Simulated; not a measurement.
## Electronic structure of C$_{4}$H$_{6}$GeO$_{4}$ (Ge(OAc)2) in real space

Input file:

```
crystal:
  periodic: [false, false, false]
  atoms:
    - {symbol: Ge, position_ang: [-1.200555, -1.554661, -0.000982]}
    - {symbol: O, position_ang: [-0.499065, -0.926980, 2.041368]}
    - {symbol: C, position_ang: [0.661949, -1.014294, 1.554100]}
    - {symbol: C, position_ang: [1.900830, -0.764615, 2.366437]}
    - {symbol: O, position_ang: [0.787926, -1.325261, 0.297977]}
    - {symbol: H, position_ang: [1.644690, -0.636860, 3.432827]}
    - {symbol: H, position_ang: [2.399195, 0.152708, 1.990939]}
    - {symbol: H, position_ang: [2.615555, -1.600119, 2.231083]}
    - {symbol: O, position_ang: [-0.769359, -0.715093, -2.043825]}
    - {symbol: C, position_ang: [-1.148434, 0.385020, -1.555383]}
    - {symbol: C, position_ang: [-1.218582, 1.648448, -2.365334]}
    - {symbol: O, position_ang: [-1.482621, 0.426480, -0.299362]}
    - {symbol: H, position_ang: [-1.038310, 1.433476, -3.433297]}
    - {symbol: H, position_ang: [-0.449609, 2.356978, -1.994220]}
    - {symbol: H, position_ang: [-2.203610, 2.134763, -2.222319]}
basis:
  gaussian: {orbitals: def2-TZVP, initial_orbitals: start.molden}
hamiltonian: {xc: pbe0, dispersion: d4}
scf: {omitted_lower_state_checks: [starts]}
output: {orbitals: {seedname: orbitals}}
```

Command:

```sh
dft run in.yaml --threads 4 --pin off --events-out ev --progress --plain --max-ram 4787MiB
```

Geometry: PBE-D4/def2-SVP.

Level of theory: RKS PBE0-D4/def2-TZVP.

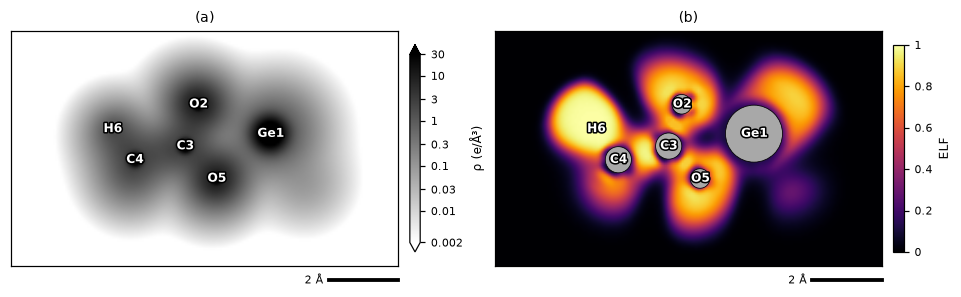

Figure 1. (a) total electron density; (b) ELF on the plane of atoms C4, C3 and O5. Grey discs cover the atomic cores in the ELF map.

Describe what can be read from this map.

The section cuts through Ge, O, C and H sites.
C–O (1.26 Å): the density is about 3 e/Å³ at the midpoint; the ELF peaks at about 0.85 between the atoms; a short, strongly polar bond.
C–C (1.50 Å): the density is about 1.8 e/Å³ at the midpoint; the ELF peaks at about 0.95 between the atoms; a shared electron pair.
Ge–O (2.02 Å): ρ is about 0.6 e/Å³ halfway; the ELF peaks at about 0.85 in the valence shell of O, 0.6 Å from its nucleus, and is about 0.35 at the midpoint.
C–H (1.10 Å): the density is about 2 e/Å³ at the midpoint; the ELF climbs to about 1 towards the hydrogen, as it does in any bond to H: an ordinary covalent bond to hydrogen.
Ge–O (2.25 Å): the density is about 0.38 e/Å³ at the midpoint; the ELF peaks at about 0.85 in the valence shell of O, 0.6 Å from its nucleus, and is about 0.30 at the midpoint.
The ELF also peaks beside O5 and O2, away from the bonds: lone-pair regions.

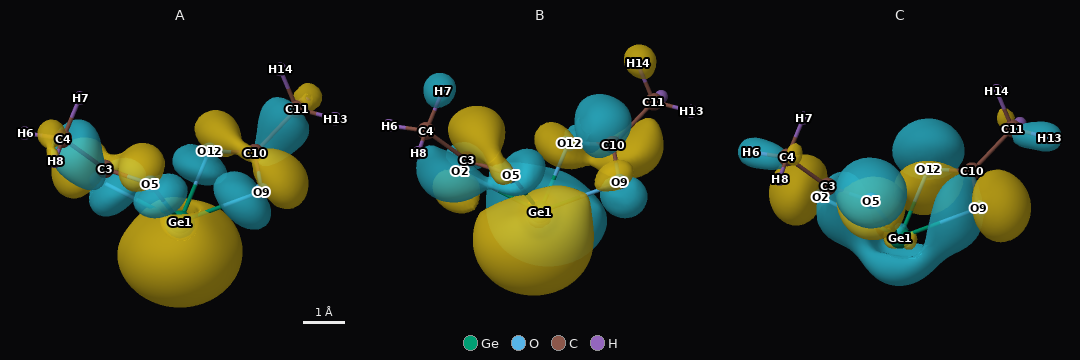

Figure 2. Three frontier orbitals at ±0.08 Å⁻³ᐟ² (yellow and cyan are the two phases), in no order.

Which picture is the HOMO−1, the HOMO and the LUMO?

C is the HOMO−1 (−8.69 eV). It lies mainly on O2 (about 20 %), O9 (about 20 %), O5 (about 20 %), O12 (about 20 %) and Ge1 (about 10 %); largely a combination of lone pairs on O2, O9, O5 and O12. A is the HOMO (−7.37 eV). It lies mainly on Ge1 (about 50 %), O2 (about 10 %) and O9 (about 10 %). B is the LUMO (−0.69 eV). It lies mainly on Ge1 (about 55 %), C3 (about 10 %), C10 (about 10 %), O5 (about 5 %) and O12 (about 5 %).

What is the HOMO–LUMO gap?

6.68 eV between the orbital energies.

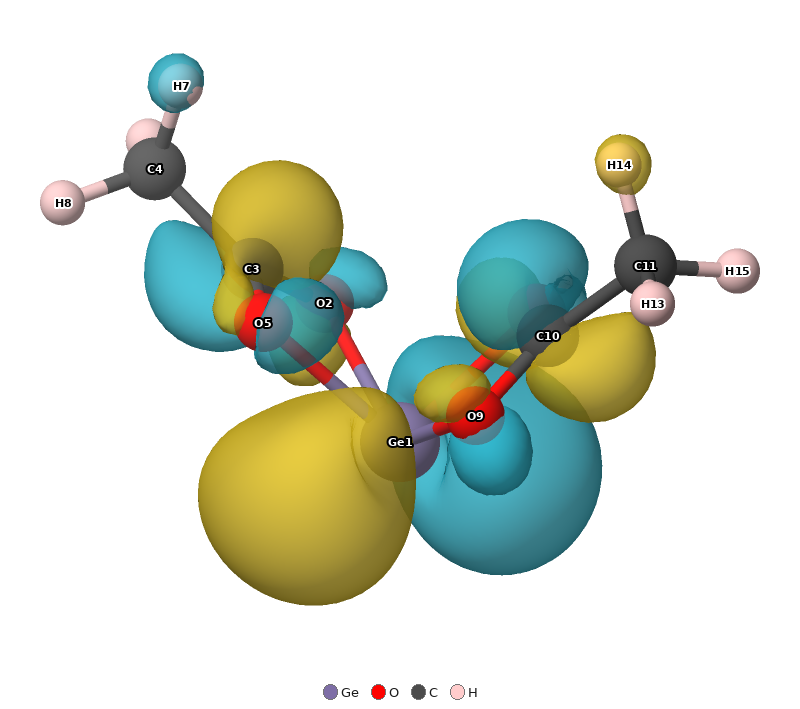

Figure 3. The LUMO at ±0.1 Å⁻³ᐟ² (yellow and cyan are the two phases), seen at a tilt.

Describe this orbital and give its energy.

It lies mainly on Ge1 (about 55 %), C3 (about 10 %), C10 (about 10 %), O5 (about 5 %) and O12 (about 5 %). Its energy is −0.69 eV.

The PBE0-D4/def2-TZVP single point behind this (15 atoms in its input) needed 18 s of wall time on 4 threads of Arm Neoverse V1. The host was shared, and the program was a development build.
